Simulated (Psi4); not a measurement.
**Geometry relaxation, with input and output: CH$_{4}$OZn (part 1 of 2)**

The run: geometry relaxation of CH$_{4}$OZn, SMILES [CH3][Zn][OH]. Method and program: B3LYP/def2-TZVP, RKS (Psi4 1.11).

The geometry comes from this level: PBE0-D4/def2-TZVP.

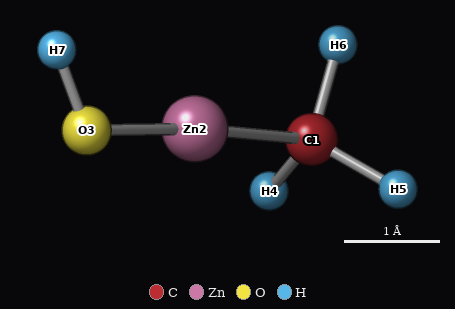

Fig. 1: The starting structure (ball-and-stick view, seen at a tilt; atoms are numbered from 1 in the order of the input). Sticks mark near contacts. Bond lengths as drawn: C–H 1.09 Å, C–Zn 1.92 Å, H–O 0.96 Å and O–Zn 1.78 Å.

**Input file (run_ase.py)**
```python
import numpy as np
from ase.calculators.psi4 import Psi4
from ase.io import read
from ase.optimize import FIRE

mol = read('ch4ozn.xyz')
calc = Psi4(atoms=mol, method='b3lyp', basis='def2-TZVP', memory='1600MB', num_threads=1, charge=0, multiplicity=1, label='psi4-calc')
mol.calc = calc

opt = FIRE(mol)
done = opt.run(fmax=0.05, steps=60)
print('converged:', done)
for s, p in zip(mol.symbols, mol.positions):
    print(f'{s:2s} {p[0]:12.6f} {p[1]:12.6f} {p[2]:12.6f}')
```

**File ch4ozn.xyz**
```
7
CH4OZn
C     -0.984000     0.656300    -0.330100
Zn     0.573500    -0.400800     0.047300
O      2.028700    -1.399800     0.276400
H     -1.755800     0.047700    -0.805700
H     -0.734800     1.481900    -0.999900
H     -1.397000     1.075000     0.590000
H      2.330400    -1.528500     1.176300
```

Hardware: 1 thread of AMD EPYC (Zen 3), 176 GiB of memory available, shared host.

Command:
```bash
python run_ase.py
```

**The program's output**
```
gradient() will perform analytic gradient computation.

   => Loading Basis Set <=

    Name: DEF2-TZVP
    Role: ORBITAL
    Keyword: BASIS

         ---------------------------------------------------------
                                   SCF
                              RKS Reference
                        1 Threads,   1525 MiB Core
         ---------------------------------------------------------

  ==> Geometry <==

    Molecular point group: c1
    Full point group: C1

    Geometry (in Angstrom), charge = 0, multiplicity = 1:

       Center              X                  Y                   Z               Mass
    ------------   -----------------  -----------------  -----------------  -----------------
         C           -1.573084085235     1.068898342785    -0.367951989520    12.000000000000
         ZN          -0.007776153129     0.006541708240     0.012050062465    63.929142010000
         O            1.455931695172    -0.998581929232     0.239205326984    15.994914619570
         H           -2.338878261392     0.454938943739    -0.842258977780     1.007825032230
         H           -1.316722986963     1.890780948044    -1.036681414384     1.007825032230
         H           -1.979474457284     1.483260037301     0.554905363136     1.007825032230
         H            1.752088867088    -1.122908237019     1.144445262784     1.007825032230

  Running in c1 symmetry.

  Rotational constants: A =      4.36178  B =      0.14218  C =      0.14135 [cm^-1]
  Rotational constants: A = 130762.75618  B =   4262.39318  C =   4237.51826 [MHz]
  Nuclear repulsion =  170.832654631265797

  Charge       = 0
  Multiplicity = 1
  Electrons    = 48
  Nalpha       = 24
  Nbeta        = 24

  ==> Algorithm <==

  SCF Algorithm Type is DF.
  DIIS enabled.
  MOM disabled.
  Fractional occupation disabled.
  Guess Type is SAD.
  Energy threshold   = 1.00e-08
  Density threshold  = 1.00e-08
  Integral threshold = 1.00e-12

  ==> Primary Basis <==

  Basis Set: DEF2-TZVP
    Blend: DEF2-TZVP
    Number of shells: 54
    Number of basis functions: 134
    Number of Cartesian functions: 151
    Spherical Harmonics?: true
    Max angular momentum: 3

  ==> DFT Potential <==

   => LibXC <=

    Version 7.1.2

   => Composite Functional: B3LYP <=

    B3LYP Hyb-GGA Exchange-Correlation Functional

    Deriv               =              1
    GGA                 =           TRUE
    Meta                =          FALSE

    Exchange Hybrid     =           TRUE
    MP2 Hybrid          =          FALSE

   => Exchange Functionals <=

    0.0800   Slater exchange
    0.7200         Becke 88

   => Exact (HF) Exchange <=

    0.2000               HF

   => Correlation Functionals <=

    0.1900   Vosko, Wilk & Nusair (VWN5_RPA)
    0.8100   Lee, Yang & Parr

   => LibXC Density Thresholds  <==

    XC_HYB_GGA_XC_B3LYP:  1.00E-15

   => Molecular Quadrature <=

    Radial Scheme          =       TREUTLER
    Pruning Scheme         =           NONE
    Nuclear Scheme         =       TREUTLER

    Blocking Scheme        =         OCTREE
    BS radius alpha        =              1
    Pruning alpha          =              1
    Radial Points          =             75
    Spherical Points       =            302
    Total Points           =         152679
    Total Blocks           =           1182
    Max Points             =            256
    Max Functions          =            131
    Weights Tolerance      =       1.00E-15

   => Loading Basis Set <=

    Name: (DEF2-TZVP AUX)
    Role: JKFIT
    Keyword: DF_BASIS_SCF

  ==> Integral Setup <==

  DFHelper Memory: AOs need 0.070 GiB; user supplied 0.726 GiB.
  SCF_SUBTYPE=INCORE selected. In-core MEM_DF algorithm will be used.
  Using in-core AOs.

  ==> MemDFJK: Density-Fitted J/K Matrices <==

    J tasked:                   Yes
    K tasked:                   Yes
    wK tasked:                   No
    Memory [MiB]:               743
    Algorithm:                 Core
    Schwarz Cutoff:           1E-12
    Mask sparsity (%):       3.6979
    Fitting Condition:        1E-10

   => Auxiliary Basis Set <=

  Basis Set: (DEF2-TZVP AUX)
    Blend: DEF2-UNIVERSAL-JKFIT
    Number of shells: 132
    Number of basis functions: 488
    Number of Cartesian functions: 639
    Spherical Harmonics?: true
    Max angular momentum: 6

  Cached 100.0% of DFT collocation blocks in 0.391 [GiB].

  Minimum eigenvalue in the overlap matrix is 1.6119070714E-03.
  Reciprocal condition number of the overlap matrix is 2.3116200397E-04.
    Using symmetric orthogonalization.

  ==> Pre-Iterations <==

  SCF Guess: Superposition of Atomic Densities via on-the-fly atomic UHF (no occupation information).

   -------------------------
    Irrep   Nso     Nmo
   -------------------------
     A        134     134
   -------------------------
    Total     134     134
   -------------------------

  ==> Iterations <==

                           Total Energy        Delta E     RMS |[F,P]|

   @DF-RKS iter SAD: -1891.99410650831487   -1.89199e+03   0.00000e+00
   @DF-RKS iter   1: -1892.56166502042447   -5.67559e-01   3.09936e-02 ADIIS/DIIS
   @DF-RKS iter   2: -1845.62907375238387    4.69326e+01   7.05127e-02 ADIIS/DIIS
   @DF-RKS iter   3: -1894.74482746519720   -4.91158e+01   1.20680e-02 ADIIS/DIIS
   @DF-RKS iter   4: -1895.05061670849454   -3.05789e-01   5.52135e-03 ADIIS/DIIS
   @DF-RKS iter   5: -1895.23874884731231   -1.88132e-01   1.61380e-03 ADIIS/DIIS
   @DF-RKS iter   6: -1895.25384918957093   -1.51003e-02   4.94660e-04 ADIIS/DIIS
   @DF-RKS iter   7: -1895.25529115062432   -1.44196e-03   2.40060e-04 ADIIS/DIIS
   @DF-RKS iter   8: -1895.25578910054219   -4.97950e-04   4.40377e-05 DIIS
   @DF-RKS iter   9: -1895.25579672491108   -7.62437e-06   2.20998e-06 DIIS
   @DF-RKS iter  10: -1895.25579675270251   -2.77914e-08   7.80577e-07 DIIS
   @DF-RKS iter  11: -1895.25579675611289   -3.41038e-09   1.34310e-07 DIIS
   @DF-RKS iter  12: -1895.25579675619952   -8.66294e-11   2.03053e-08 DIIS
   @DF-RKS iter  13: -1895.25579675619952    0.00000e+00   4.35676e-09 DIIS
  Energy and wave function converged.

  ==> Post-Iterations <==

   Electrons on quadrature grid:
      Ntotal   =   47.9999962157 ; deviation = -3.784e-06

    Orbital Energies [Eh]
    ---------------------

    Doubly Occupied:

       1A   -347.271488     2A    -42.223925     3A    -37.203580
       4A    -37.203097     5A    -37.199997     6A    -19.091984
       7A    -10.160127     8A     -4.836130     9A     -3.228900
      10A     -3.227753    11A     -3.222332    12A     -0.940782
      13A     -0.685077    14A     -0.528222    15A     -0.509898
      16A     -0.509823    17A     -0.507543    18A     -0.507463
      19A     -0.425646    20A     -0.397712    21A     -0.396032
      22A     -0.322785    23A     -0.290307    24A     -0.282789

    Virtual:

      25A     -0.023998    26A     -0.001203    27A      0.003963
      28A      0.040251    29A      0.099590    30A      0.105957
      31A      0.110653    32A      0.145690    33A      0.181734
      34A      0.200782    35A      0.202116    36A      0.219879
      37A      0.228356    38A      0.250326    39A      0.282991
      40A      0.283485    41A      0.336443    42A      0.359788
      43A      0.374271    44A      0.445471    45A      0.467849
      46A      0.469883    47A      0.486293    48A      0.523655
      49A      0.552753    50A      0.608104    51A      0.635224
      52A      0.660731    53A      0.767364    54A      0.817262
      55A      0.836786    56A      0.950621    57A      0.953633
      58A      0.953883    59A      1.165276    60A      1.166964
      61A      1.203166    62A      1.210080    63A      1.314462
      64A      1.411379    65A      1.479406    66A      1.488130
      67A      1.509503    68A      1.525532    69A      1.530407
      70A      1.644203    71A      1.654379    72A      1.720492
      73A      1.858861    74A      1.914034    75A      1.921361
      76A      2.030168    77A      2.097756    78A      2.118871
      79A      2.126007    80A      2.141771    81A      2.248254
      82A      2.301988    83A      2.342097    84A      2.368938
      85A      2.369742    86A      2.388891    87A      2.473330
      88A      2.571257    89A      2.572041    90A      2.666295
      91A      2.671006    92A      2.814084    93A      2.857278
      94A      3.091443    95A      3.101112    96A      3.172377
      97A      3.213818    98A      3.218114    99A      3.338711
     100A      3.343738   101A      3.510533   102A      3.510977
     103A      3.659418   104A      3.779699   105A      4.193027
     106A      4.197837   107A      4.243540   108A      4.424783
     109A      4.771646   110A      4.776069   111A      4.857796
     112A      4.908395   113A      5.153594   114A      5.182752
     115A      5.263066   116A      5.276788   117A      5.426639
     118A      5.465357   119A      5.538604   120A      6.192480
     121A      6.322556   122A      6.384955   123A      6.395231
     124A      6.482747   125A      6.498993   126A      6.498998
     127A      6.507004   128A      6.510321   129A      6.569096
     130A      6.574025   131A      6.926761   132A      7.006119
     133A     22.149456   134A     43.320254

    Final Occupation by Irrep:
              A
    DOCC [    24 ]
    NA   [    24 ]
    NB   [    24 ]

  @DF-RKS Final Energy: -1895.25579675619952

   => Energetics <=

    Nuclear Repulsion Energy =            170.8326546312657968
    One-Electron Energy =               -2980.5007543532883574
    Two-Electron Energy =                 984.2776811600712108
    DFT Exchange-Correlation Energy =     -69.8653781942484358
    Empirical Dispersion Energy =           0.0000000000000000
    VV10 Nonlocal Energy =                  0.0000000000000000
    Total Energy =                      -1895.2557967561997430

Computation Completed

Properties will be evaluated at   0.000000,   0.000000,   0.000000 [a0]

Properties computed using the SCF density matrix

 Multipole Moments:

 ------------------------------------------------------------------------------------
     Multipole            Electronic (a.u.)      Nuclear  (a.u.)        Total (a.u.)
 ------------------------------------------------------------------------------------

 L = 1.  Multiply by 2.5417464519 to convert [e a0] to [Debye]
 Dipole X            :          3.1277074           -3.6043169           -0.4766095
 Dipole Y            :         -2.1341964            2.5077753            0.3735789
 Dipole Z            :          0.6401270           -0.2119464            0.4281806
 Magnitude           :                                                    0.7416579
```
